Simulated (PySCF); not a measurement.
# SbCl₆−: NMR shieldings

What do calculations give for the NMR shieldings of SbCl₆− (`[Cl][Sb-]([Cl])([Cl])([Cl])([Cl])[Cl]`)?

Computed with PySCF 2.14.0 and routines of our own; the level stands in each step. Atoms count from 0.

4 further runs of the same task are left out: 4 for a known fault of the program.

## Step 1: The starting structure

7 atoms, charge -1, multiplicity 1; geometry from: GFN2-xTB.

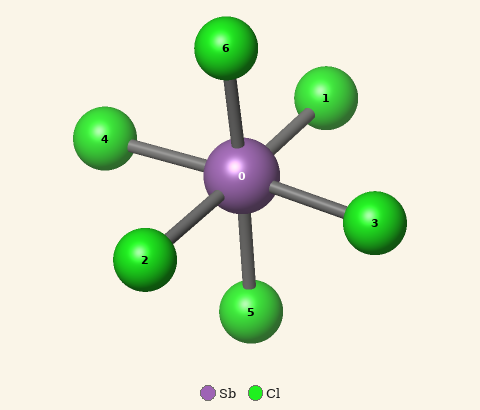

The starting geometry (antimony purple, chlorine green).

## Step 2: Geometry optimisation at PBE0-D3(BJ)/def2-SVP

Job settings and geometry (Å):

```
{"job": {"xc": "PBE0", "basis": "def2-SVP", "d3": "d3bj", "grid": 1, "maxiter": 30, "shake": 0.03, "kind": "geom"}, "charge": -1, "multiplicity": 1}
Sb     0.061970    -0.079820     0.013650
Cl    -0.038690    -0.022360     2.413860
Cl    -0.039280     0.006100    -2.444630
Cl     2.519120     0.016200     0.009980
Cl    -2.428030    -0.025100    -0.053430
Cl    -0.018630     2.430740     0.002480
Cl     0.035400    -2.427780    -0.010450
```

On the command line:

```bash
OMP_NUM_THREADS=1 python heavy_run.py task.json out
```

This one command runs all jobs of the session in turn.

Log:

```text
step   0  E = -2999.95729019  max force = 0.036610
step   1  E = -2999.96407643  max force = 0.007765
step   2  E = -2999.96426982  max force = 0.003013
step   3  E = -2999.96453930  max force = 0.003250
step   4  E = -2999.96479351  max force = 0.000353
step   5  E = -2999.96478670  max force = 0.000554
step   6  E = -2999.96480134  max force = 0.000255
optimisation converged
```

It took 78 s on 1 thread of Arm Neoverse V2, shared host; peak memory 0.59 GiB.

The steps of the relaxation:

| step | energy from step 0 (eV) | largest force component (eV/Å) |
| --- | --- | --- |
| 0 | 0.0000 | 1.8826 |
| 1 | -0.1847 | 0.3993 |
| 2 | -0.1899 | 0.1549 |
| 3 | -0.1973 | 0.1671 |
| 4 | -0.2042 | 0.0182 |
| 5 | -0.2040 | 0.0285 |
| 6 | -0.2044 | 0.0131 |

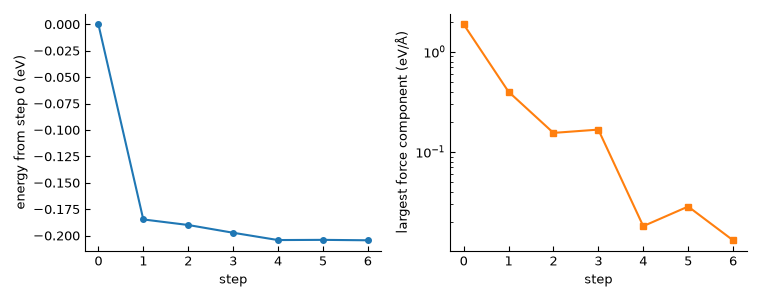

Energy and largest force along the relaxation.

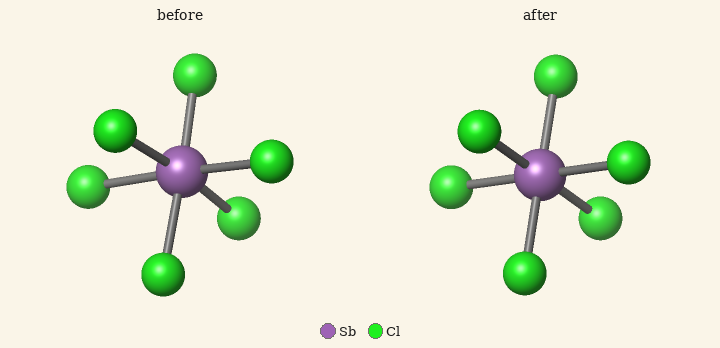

The geometry before (left) and after (right).

Distances of close pairs at the start and the end, largest changes first:

| bond | before (Å) | after (Å) | change (Å) |
| --- | --- | --- | --- |
| Sb0–Cl5 | 2.512 | 2.400 | -0.112 |
| Sb0–Cl4 | 2.492 | 2.400 | -0.091 |
| Sb0–Cl2 | 2.462 | 2.400 | -0.062 |
| Sb0–Cl3 | 2.459 | 2.399 | -0.060 |
| Sb0–Cl6 | 2.348 | 2.400 | +0.052 |
| Sb0–Cl1 | 2.403 | 2.400 | -0.003 |

The final coordinates are the input of the step that follows.

| at the end point | value |
| --- | --- |
| point group (found at 0.08 Å tolerance) | Oh |
| rotational constants (GHz, main isotopes) | 0.628, 0.627, 0.627 |

## Step 3: NMR shieldings: PBE0/pcSseg-1 Sb:us-x2c-TZVPall-2c, spin–orbit

Job settings and geometry (Å):

```
{"job": {"xc": "PBE0", "basis": {"default": "pcSseg-1", "Sb": "us-x2c-TZVPall-2c"}, "rel": "so", "kind": "hnmr"}, "charge": -1, "multiplicity": 1}
Sb     0.013092    -0.014952    -0.009993
Cl    -0.002717    -0.025907     2.389662
Cl     0.024088    -0.001643    -2.409832
Cl     2.412360     0.009626     0.007062
Cl    -2.386693    -0.039401    -0.032015
Cl    -0.009560     2.384886     0.004890
Cl     0.041290    -2.414629    -0.018315
```

With the program's defaults for keys left out, this is: PBE0/pcSseg-1 Sb:us-x2c-TZVPall-2c GIAO NMR shielding, X2C with spin-orbit coupling, screened-nuclear two-electron part, Gaussian nuclei, gas phase.

Log:

```text
spin-free SCF
coarse grid: 45928 points
cycle   1  E = -9248.3361014841  dE =  2.523e-01  |g| = 7.043e-01  |ddm| = 1.409e+01
cycle   2  E = -9248.1998683139  dE =  1.362e-01  |g| = 1.104e+00  |ddm| = 2.124e+00
cycle   3  E = -9248.4513554896  dE = -2.515e-01  |g| = 1.217e-01  |ddm| = 1.313e+00
cycle   4  E = -9248.4542390874  dE = -2.884e-03  |g| = 3.044e-02  |ddm| = 1.693e-01
cycle   5  E = -9248.4544544452  dE = -2.154e-04  |g| = 6.618e-03  |ddm| = 4.339e-02
cycle   6  E = -9248.4544642379  dE = -9.793e-06  |g| = 8.677e-04  |ddm| = 8.025e-03
final grid: 84520 points
cycle   7  E = -9248.4527004088  dE = -7.716e-07  |g| = 1.386e-03  |ddm| = 2.422e-03
cycle   8  E = -9248.4527003595  dE =  4.937e-08  |g| = 7.898e-04  |ddm| = 1.663e-03
cycle   9  E = -9248.4527004375  dE = -7.799e-08  |g| = 5.304e-04  |ddm| = 1.566e-03
cycle  10  E = -9248.4527005099  dE = -7.244e-08  |g| = 1.595e-04  |ddm| = 7.552e-04
cycle  11  E = -9248.4527005123  dE = -2.448e-09  |g| = 3.664e-06  |ddm| = 1.237e-04
converged SCF energy = -9248.4527005123
two-component SCF
cycle   1  E = -9247.7163408681  dE = -9.248e+03  |FDS-SDF| = 4.859e+01
cycle   2  E = -9249.3966080088  dE = -1.680e+00  |FDS-SDF| = 3.453e-01
cycle   3  E = -9249.3971404308  dE = -5.324e-04  |FDS-SDF| = 9.999e-03
cycle   4  E = -9249.3971577834  dE = -1.735e-05  |FDS-SDF| = 5.056e-03
cycle   5  E = -9249.3971618451  dE = -4.062e-06  |FDS-SDF| = 2.031e-03
cycle   6  E = -9249.3971639188  dE = -2.074e-06  |FDS-SDF| = 9.114e-04
cycle   7  E = -9249.3971649132  dE = -9.944e-07  |FDS-SDF| = 3.624e-04
cycle   8  E = -9249.3971651830  dE = -2.698e-07  |FDS-SDF| = 1.081e-04
cycle   9  E = -9249.3971652037  dE = -2.071e-08  |FDS-SDF| = 1.878e-05
converged, E = -9249.3971652037

Field gradients (au) and densities at the nuclei (bohr^-3)
atom        Vxx        Vyy        Vzz        centre      nuclear mean
  0 Sb    -0.0006    -0.0168     0.0174     190762.883     189326.913
  1 Cl    -1.4100    -1.4143     2.8244       2817.200       2817.148
  2 Cl    -1.4102    -1.4146     2.8248       2817.200       2817.148
  3 Cl    -1.4102    -1.4141     2.8243       2817.200       2817.148
  4 Cl    -1.4104    -1.4144     2.8249       2817.200       2817.148
  5 Cl    -1.4112    -1.4131     2.8243       2817.200       2817.148
  6 Cl    -1.4113    -1.4133     2.8247       2817.200       2817.148
without picture change
  0 Sb                           0.0187                    394832.398

Core orbital energies (eV)
atom   shell        mean    spread
  0 Sb 1s       -30343.202   0.000
  0 Sb 2s        -4640.500   0.000
  0 Sb 3s         -919.528   0.000
  0 Sb 4s         -154.919   0.000
  0 Sb 5s          -18.562   0.000
  0 Sb 2p1/2     -4338.011   0.000
  0 Sb 2p3/2     -4086.701   0.001
  0 Sb 3p1/2      -795.706   0.000
  0 Sb 3p3/2      -748.849   0.016
  0 Sb 4p1/2      -112.533   0.000
  0 Sb 4p3/2      -103.840   0.002
  0 Sb 3d3/2      -530.751   0.000
  0 Sb 3d5/2      -521.188   0.001
  0 Sb 4d3/2       -36.324   0.000
  0 Sb 4d5/2       -35.063   0.074
  1 Cl 1s        -2773.412   0.000
  1 Cl 2s         -257.110   0.000
  1 Cl 3s          -18.890   0.000
  1 Cl 2p1/2      -194.951   0.000
  1 Cl 2p3/2      -193.267   0.126
  2 Cl 1s        -2773.414   0.000
  2 Cl 2s         -257.111   0.000
  2 Cl 3s          -18.891   0.000
  2 Cl 2p1/2      -194.953   0.000
  2 Cl 2p3/2      -193.269   0.126
  3 Cl 1s        -2773.414   0.000
  3 Cl 2s         -257.111   0.000
  3 Cl 3s          -18.892   0.000
  3 Cl 2p1/2      -194.952   0.000
  3 Cl 2p3/2      -193.268   0.126
  4 Cl 1s        -2773.413   0.000
  4 Cl 2s         -257.111   0.000
  4 Cl 3s          -18.890   0.000
  4 Cl 2p1/2      -194.952   0.000
  4 Cl 2p3/2      -193.268   0.126
  5 Cl 1s        -2773.411   0.000
  5 Cl 2s         -257.109   0.000
  5 Cl 3s          -18.888   0.000
  5 Cl 2p1/2      -194.950   0.000
  5 Cl 2p3/2      -193.266   0.126
  6 Cl 1s        -2773.415   0.000
  6 Cl 2s         -257.112   0.000
  6 Cl 3s          -18.892   0.000
  6 Cl 2p1/2      -194.953   0.000
  6 Cl 2p3/2      -193.269   0.126

vertical triplet (scalar unrestricted SCF): 3.017 eV

Shielding tensors (ppm)
atom      isotropic    diamagn.    paramagn.     s11        s22        s33       span
  0 Sb     4111.05     4850.62     -739.57    4108.76    4111.17    4113.22       4.46
  1 Cl      250.44     1121.90     -871.46    -118.04    -112.73     982.09    1100.13
  2 Cl      250.65     1121.88     -871.23    -117.94    -112.33     982.21    1100.15
  3 Cl      250.76     1121.88     -871.11    -117.28    -112.46     982.03    1099.32
  4 Cl      250.37     1121.90     -871.54    -118.07    -113.04     982.21    1100.28
  5 Cl      250.18     1121.91     -871.73    -117.44    -114.17     982.14    1099.58
  6 Cl      250.96     1121.87     -870.91    -116.32    -113.02     982.23    1098.55
```

Wall time 8.4 min (1 thread of Arm Neoverse V2, shared host); peak memory 1.8 GiB.

Key values:

| quantity | value |
| --- | --- |
| energy from spin-orbit coupling | -0.9445 Eh |

## Step 4: NMR shieldings: PBE0/pcSseg-1 Sb:us-x2c-TZVPall-2c, spin-free

Job settings and geometry (Å):

```
{"job": {"xc": "PBE0", "basis": {"default": "pcSseg-1", "Sb": "us-x2c-TZVPall-2c"}, "rel": "sf", "kind": "hnmr"}, "charge": -1, "multiplicity": 1}
Sb     0.013092    -0.014952    -0.009993
Cl    -0.002717    -0.025907     2.389662
Cl     0.024088    -0.001643    -2.409832
Cl     2.412360     0.009626     0.007062
Cl    -2.386693    -0.039401    -0.032015
Cl    -0.009560     2.384886     0.004890
Cl     0.041290    -2.414629    -0.018315
```

With the program's defaults for keys left out, this is: PBE0/pcSseg-1 Sb:us-x2c-TZVPall-2c GIAO NMR shielding, spin-free X2C, Gaussian nuclei, gas phase.

Log:

```text
spin-free SCF
coarse grid: 45928 points
cycle   1  E = -9248.3361014841  dE =  2.523e-01  |g| = 7.043e-01  |ddm| = 1.409e+01
cycle   2  E = -9248.1998683139  dE =  1.362e-01  |g| = 1.104e+00  |ddm| = 2.124e+00
cycle   3  E = -9248.4513554896  dE = -2.515e-01  |g| = 1.217e-01  |ddm| = 1.313e+00
cycle   4  E = -9248.4542390874  dE = -2.884e-03  |g| = 3.044e-02  |ddm| = 1.693e-01
cycle   5  E = -9248.4544544452  dE = -2.154e-04  |g| = 6.618e-03  |ddm| = 4.339e-02
cycle   6  E = -9248.4544642379  dE = -9.793e-06  |g| = 8.677e-04  |ddm| = 8.025e-03
final grid: 84520 points
cycle   7  E = -9248.4527004088  dE = -7.716e-07  |g| = 1.386e-03  |ddm| = 2.422e-03
cycle   8  E = -9248.4527003595  dE =  4.937e-08  |g| = 7.898e-04  |ddm| = 1.663e-03
cycle   9  E = -9248.4527004375  dE = -7.799e-08  |g| = 5.304e-04  |ddm| = 1.566e-03
cycle  10  E = -9248.4527005099  dE = -7.244e-08  |g| = 1.595e-04  |ddm| = 7.552e-04
cycle  11  E = -9248.4527005123  dE = -2.448e-09  |g| = 3.664e-06  |ddm| = 1.237e-04
converged SCF energy = -9248.4527005123
check of the scalar solution
cycle   1  E = -9248.4527005122  dE = -9.248e+03  |FDS-SDF| = 4.957e+00
cycle   2  E = -9248.4538990633  dE = -1.199e-03  |FDS-SDF| = 3.376e-03
cycle   3  E = -9248.4538990642  dE = -9.532e-10  |FDS-SDF| = 8.560e-05
converged, E = -9248.4538990642

Field gradients (au) and densities at the nuclei (bohr^-3)
atom        Vxx        Vyy        Vzz        centre      nuclear mean
  0 Sb    -0.0006    -0.0167     0.0174     190643.957     189207.986
  1 Cl    -1.4097    -1.4140     2.8236       2817.215       2817.164
  2 Cl    -1.4098    -1.4143     2.8240       2817.215       2817.164
  3 Cl    -1.4098    -1.4137     2.8236       2817.215       2817.164
  4 Cl    -1.4100    -1.4141     2.8241       2817.215       2817.164
  5 Cl    -1.4108    -1.4128     2.8236       2817.215       2817.164
  6 Cl    -1.4110    -1.4130     2.8239       2817.215       2817.164
without picture change
  0 Sb                           0.0187                    394847.188

Core orbital energies (eV)
atom   shell        mean    spread
  0 Sb 1s       -30344.914   0.000
  0 Sb 2s        -4640.849   0.000
  0 Sb 3s         -919.618   0.000
  0 Sb 4s         -154.945   0.000
  0 Sb 5s          -18.566   0.000
  0 Sb 2p        -4167.357   0.001
  0 Sb 3p         -763.932   0.029
  0 Sb 4p         -106.642   0.003
  0 Sb 3d         -525.054   0.001
  0 Sb 4d          -35.581   0.123
  1 Cl 1s        -2773.411   0.000
  1 Cl 2s         -257.110   0.000
  1 Cl 3s          -18.891   0.000
  1 Cl 2p         -193.827   0.198
  2 Cl 1s        -2773.413   0.000
  2 Cl 2s         -257.111   0.000
  2 Cl 3s          -18.892   0.000
  2 Cl 2p         -193.829   0.198
  3 Cl 1s        -2773.413   0.000
  3 Cl 2s         -257.111   0.000
  3 Cl 3s          -18.893   0.000
  3 Cl 2p         -193.829   0.198
  4 Cl 1s        -2773.412   0.000
  4 Cl 2s         -257.110   0.000
  4 Cl 3s          -18.891   0.000
  4 Cl 2p         -193.828   0.198
  5 Cl 1s        -2773.410   0.000
  5 Cl 2s         -257.108   0.000
  5 Cl 3s          -18.889   0.000
  5 Cl 2p         -193.826   0.198
  6 Cl 1s        -2773.414   0.000
  6 Cl 2s         -257.112   0.000
  6 Cl 3s          -18.892   0.000
  6 Cl 2p         -193.830   0.198

Shielding tensors (ppm)
atom      isotropic    diamagn.    paramagn.     s11        s22        s33       span
  0 Sb     2487.84     5269.53    -2781.69    2487.63    2487.89    2488.01       0.37
  1 Cl      241.10     1139.52     -898.42    -137.13    -131.81     992.24    1129.37
  2 Cl      241.31     1139.50     -898.19    -137.02    -131.40     992.35    1129.37
  3 Cl      241.43     1139.50     -898.06    -136.36    -131.52     992.17    1128.53
  4 Cl      241.02     1139.52     -898.50    -137.16    -132.13     992.36    1129.52
  5 Cl      240.83     1139.53     -898.69    -136.54    -133.26     992.29    1128.83
  6 Cl      241.63     1139.49     -897.86    -135.39    -132.09     992.37    1127.76
```

It took 2.2 min on 1 thread of Arm Neoverse V2, shared host; peak memory 1.3 GiB.

## Step 5: Shieldings side by side

| run | Sb0 | Cl5 | Cl4 | Cl1 | Cl2 | Cl3 | Cl6 | time |
| --- | --- | --- | --- | --- | --- | --- | --- | --- |
| step 3, PBE0/pcSseg-1 Sb:us-x2c-TZVPall-2c, spin–orbit | 4111.1 | 250.2 | 250.4 | 250.4 | 250.6 | 250.8 | 251.0 | 8.4 min |
| step 4, PBE0/pcSseg-1 Sb:us-x2c-TZVPall-2c, spin-free | 2487.8 | 240.8 | 241.0 | 241.1 | 241.3 | 241.4 | 241.6 | 2.2 min |

## Step 6: Summary of results

| quantity | value |
| --- | --- |
| point group | Oh |
| rotational constants (main isotopes) | 0.63, 0.63, 0.63 GHz |
| energy from spin-orbit coupling (step 3, PBE0/pcSseg-1 Sb:us-x2c-TZVPall-2c, spin–orbit) | -0.9445 Eh |
| shieldings (step 3, PBE0/pcSseg-1 Sb:us-x2c-TZVPall-2c, spin–orbit) | Sb0 4111.1, Cl1 250.4, Cl2 250.6, Cl3 250.8, Cl4 250.4, Cl5 250.2, Cl6 251.0 ppm |
| shieldings (step 4, PBE0/pcSseg-1 Sb:us-x2c-TZVPall-2c, spin-free) | Sb0 2487.8, Cl1 241.1, Cl2 241.3, Cl3 241.4, Cl4 241.0, Cl5 240.8, Cl6 241.6 ppm |

The start was shaken at random, so part of the energy gained undoes that. The optimisation took 6 steps and gained 0.204 eV; among the close pairs (by a distance rule), Sb0–Cl5 changed most, from 2.512 to 2.400 Å. A contracted two-component basis is stiff near heavy nuclei, so the absolute shieldings of the heavy atoms from it are rough. Sb0 moves most between the runs, by 1623 ppm; the labels say what changes from run to run.
